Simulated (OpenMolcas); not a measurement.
# Run report: Ag²⁺ complex, multiconfigurational calculation

System: Ag²⁺ with 6 ligands (O; octahedron, 2.58 Å), embedded in SrO by model potentials and point charges, whose field is part of the energies.
Method: state-averaged SS-CASPT2, IPEA shift 0.25, imaginary shift 0.1 hartree, closed shells 4s 4p of the metal and the valence shells of the ligands correlated, active space 9 electrons in the shell 4d, basis ANO-RCC-VTZP on the metal and ANO-RCC-VDZP on the ligands, DKH2 scalar Hamiltonian, spin-orbit coupling by RASSI with atomic mean-field integrals (OpenMolcas).

### Input file
```
&GATEWAY
Basis set
Ag.ANO-RCC-VTZP.
Ag1 0.0 0.0 0.0 Angstrom
End of basis
Basis set
O.ANO-RCC-VDZP.
L1 2.580000 0.000000 0.000000 Angstrom
L2 0.000000 2.580000 0.000000 Angstrom
L3 0.000000 0.000000 2.580000 Angstrom
End of basis
Basis set
Sr.EMB-AIMP.Pascual.0s.0s.ECP.SrO.
PseudoCharge
* 27 symmetry-unique lattice sites within 7.6 angstrom
End of basis
Basis set
O.EMB-AIMP.Pascual.0s.0s.ECP.SrO.
PseudoCharge
* 16 symmetry-unique lattice sites within 7.6 angstrom
End of basis
Symmetry
XYZ
AngMom=0.0 0.0 0.0
AMFI
RICD
XField
1052 Angstrom 0
* Evjen-weighted lattice charges
&SEWARD
&RASSCF
FileOrb=start.orb
Symmetry=1
Spin=2
nActEl=9 0 0
Inactive=24 24
Ras2=5 0
CIRoot=5 5 1
SDav=5
CIMx=300
Iter=150 100
PrWF=0.3
OrbListing=Nothing
MaxOrb=0
LevShft=1.0
>>> COPY $Project.JobIph JOB001
&RASSI
NrOfJobIphs=1 5
1 2 3 4 5
IphNames
JOB001
EJob
SpinOrbit
DIPRint=1.0
SOCoupling=1000.0
Subsets=2
Property=9
'ANGMOM' 1 'ANGMOM' 2 'ANGMOM' 3 'MLTPL  1' 1 'MLTPL  1' 2 'MLTPL  1' 3
'AMFI' 1 'AMFI' 2 'AMFI' 3
SOProperty=3
'ANGMOM' 1 'ANGMOM' 2 'ANGMOM' 3
>>> COPY JOB001 $Project.JobIph
&CASPT2
Multistate=5 1 2 3 4 5
NoMult
Frozen=11 9
IPEA=0.25
Imaginary=0.1
MaxIter=60
WThr=0.0 0.3 0.05
PrWF=0.5
NoMix
```

The file start.orb holds starting orbitals from an earlier step. A driver script formed the levels outside the program, from RASSI's spin-orbit matrix and the CASPT2 energies (for multi-state variants, the effective Hamiltonian), averaged over the components of each term or state. The log and the time are those of the CASPT2 step.

Hardware: 1 thread of Intel Xeon (Sapphire Rapids), 16 GiB of memory available, shared host.

Run as:
```bash
OMP_NUM_THREADS=1 MOLCAS_MEM=2457 MOLCAS_PROJECT=a pymolcas a.inp > a.log  # once for each step of the input, in one work folder
```

### Output (extracts)
```
--- CASPT2 ---
Orbital specifications:
      -----------------------

      Symmetry species                           1   2
                                                ag  au
      Frozen orbitals                           11   9
      Inactive orbitals                         13  15
      Active orbitals                            5   0
      Secondary orbitals                        49  50
      Deleted orbitals                           0   0
      Number of basis functions                 78  74
Type of calculation                        SS-CASPT2
      Fock operator                              state-specific
      IPEA shift                                 0.25
      Real shift                                 0.00
      Imaginary shift                            0.10
      The input orbitals will be transformed to quasi-canonical
Reference energy:       -5768.2144270837
      E2 (Non-variational):      -1.8277331079
      Shift correction:          -0.0018183382
      E2 (Variational):          -1.8295514461
      Total energy:           -5770.0439785298
      Residual norm:              0.0000005526
      Reference weight:           0.66994
      Contributions to the CASPT2 correlation energy
      Active & Virtual Only:         -0.1981810578
      One Inactive Excited:          -0.3672628329
      Two Inactive Excited:          -1.2622892172
Reference energy:       -5768.2144270834
      E2 (Non-variational):      -1.8277923546
      Shift correction:          -0.0018215666
      E2 (Variational):          -1.8296139212
      Total energy:           -5770.0440410046
      Residual norm:              0.0000006079
      Reference weight:           0.66986
      Contributions to the CASPT2 correlation energy
      Active & Virtual Only:         -0.1982314298
      One Inactive Excited:          -0.3672624732
      Two Inactive Excited:          -1.2622984517
::    CASPT2 Root  1     Total energy:  -5770.04397853
::    CASPT2 Root  2     Total energy:  -5770.04404100
::    CASPT2 Root  3     Total energy:  -5769.96004719
::    CASPT2 Root  4     Total energy:  -5769.96004636
::    CASPT2 Root  5     Total energy:  -5769.95892505
```

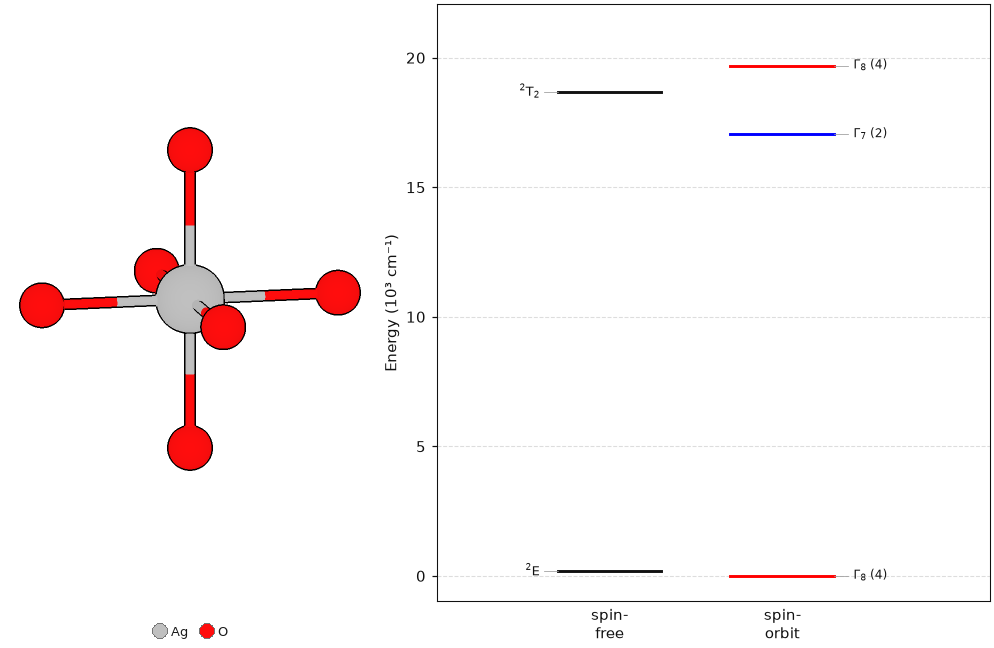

*Ag²⁺ (4d⁹) as a dopant in SrO, a cluster with its 6 nearest O²⁻ at 2.580 Å (octahedron) embedded in model potentials and point charges; the geometry was set, not optimised, and its levels. Labels give the representation in O, Td, D4 or D3 as the site allows (double group for half-integer spin) where it could be assigned and, in brackets, the degeneracy; spin-free states, where drawn, share the zero of the spin-orbit levels.*

The ground level is Γ₈, 4-fold degenerate, 100 % from states of spin multiplicity 2. The next level lies at 17,000 cm⁻¹ (Γ₇). The lowest spin-free state is ²E; of the same spin there follows at 18,500 cm⁻¹ (²T₂) above it. A ligand-field fit to the spin-free states gives |10Dq| = 18,500 cm⁻¹.

### Summary

| quantity | value |
| --- | --- |
| outcome | converged; degenerate states are split by up to 246 cm⁻¹ |
| energy of the lowest spin-free term | −5770.04401 hartree |
| energy of the lowest spin-orbit level | −5770.04483 hartree |
| CASPT2 correlation energy | −1.8296 hartree |
| largest spread among components of a term | 246.3 cm⁻¹ |
| lowest reference weight | 0.670 |
| wall time | 20 s |
| peak memory | 0.4 GiB |

### Remarks

The components of ²T2, which symmetry makes degenerate, are split by 246 cm⁻¹ in CASPT2. This is an artefact; the levels of such states rest on averages and are uncertain by about as much. Caveats: orbital doublet at a regular site, Jahn-Teller distortion not allowed for; the geometry is set by hand, with no relaxation.
